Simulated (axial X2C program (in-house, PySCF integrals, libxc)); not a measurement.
## Relativistic diatomic calculation, with input and output: HfMg

- system: HfMg, single determinant with Ω = 1.
- method: PBE0, two-component X2C with atomic mean-field Coulomb and Gaunt terms, Hf dyall-cv3z, Mg dyall-cv3z (cores contracted) (axial X2C program (in-house, PySCF integrals, libxc))

### Summary

| quantity | value |
| --- | --- |
| outcome | converged |
| bond length rₑ | 3.089 Å |
| ωₑ | 139.3 cm⁻¹ |
| energy at the minimum | −15276.63772 hartree |
| depth below the fragments | 0.35 eV |
| hardware | 1 thread of Arm Neoverse V1, 24 GiB of memory available, shared host |
| wall time | 21 s |
| peak memory | 0.65 GiB |

### Notes

To bear in mind: 5 of the 10 points asked for were kept.

### Input file
```
{"zs": [72, 12], "q": 0, "bas": ["dyall-cv3z", "dyall-cv3z"], "levels": ["PBE0", "HF", "M06"], "cc": true, "r0": 2.91, "thr": -1.0, "nmax": 90, "npts": 10, "nst": 2, "ntry": 6}
```

The line is the task of a batch: nuclear charges, charge, bases, the levels to run, a first guess of the distance and further settings. This report covers PBE0 with spin-orbit coupling. The log is that of the reference distance 3.107 Å, started from orbitals converged before.

Launched within a batch (the task file carries these settings):
```bash
python <driver script> task.json out
```

### The program's output
```
two-component X2C + atomic mean field  PBE0
basis functions 269  fitting functions 1222  grid points 5085
iter        total energy     max residual
   1     -15276.637716775     6.24e-05
   2     -15276.637716803     1.62e-05
   3     -15276.637716828     9.17e-05
   4     -15276.637716837     2.65e-05
   5     -15276.637716843     1.01e-05
converged
one-electron -21253.87111677  Coulomb 6171.84237372  exact exchange -80.90763275  xc functional -248.12435925  nuclear repulsion 147.15452534  atomic mean-field constant -12.73150714
```

### The points of the curve

```
R (Å)    E (hartree)  dipole (D; origin at the first atom, positive when the second is positive)  highest filled (eV)  lowest empty (eV)
2.921  −15276.636758                                                                        0.23                −4.48              −1.98
3.014  −15276.637548                                                                        0.22                −4.49              −1.94
3.107  −15276.637717                                                                        0.21                −4.49              −1.92
3.216  −15276.637334                                                                        0.20                −4.45              −1.88
3.325  −15276.636554                                                                        0.18                −4.41              −1.85
```

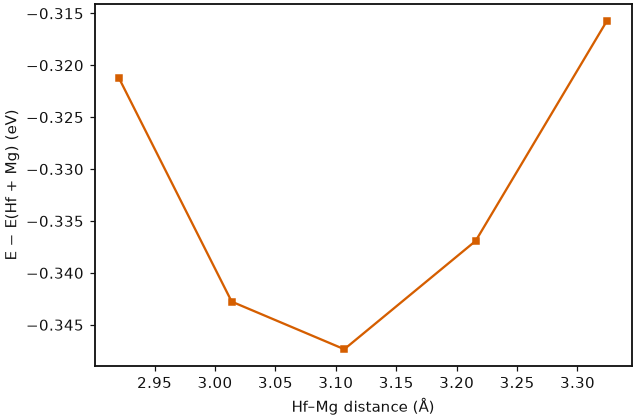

Fig. 1: Energy at 5 bond lengths, for one set of occupations held fixed; the line joins the points. A polynomial of degree 3 through 5 points gives rₑ = 3.089 Å, ωₑ = 139.3 cm⁻¹ and Bₑ = 0.08350 cm⁻¹. The minimum lies 0.35 eV below Hf + Mg, each computed as one determinant at the same level.

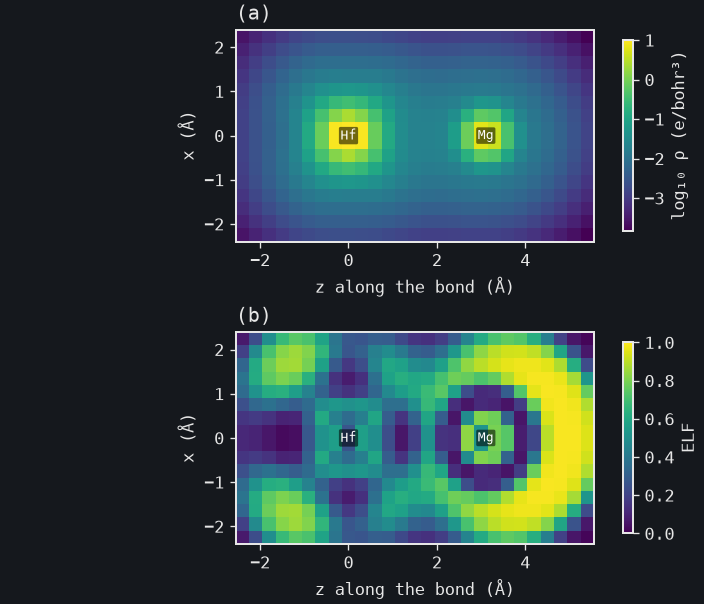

Fig. 2: (a) electron density on a logarithmic scale; (b) electron localisation function, in a plane that holds the axis, at 3.11 Å, on points 0.3 Å apart (one half computed, the other mirrored); the structure near the nuclei is finer than these points.

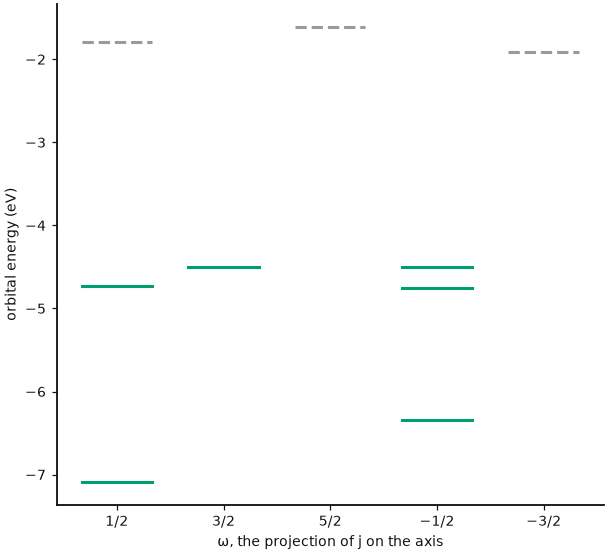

Fig. 3: Orbital energies near the frontier at 3.11 Å, filled (solid) and empty (dashed). The highest filled spinor (−1/2; 40 % Hf d, 20 % Hf s) lies at −4.49 eV, the lowest empty one (−3/2; 99 % Hf d) at −1.92 eV.
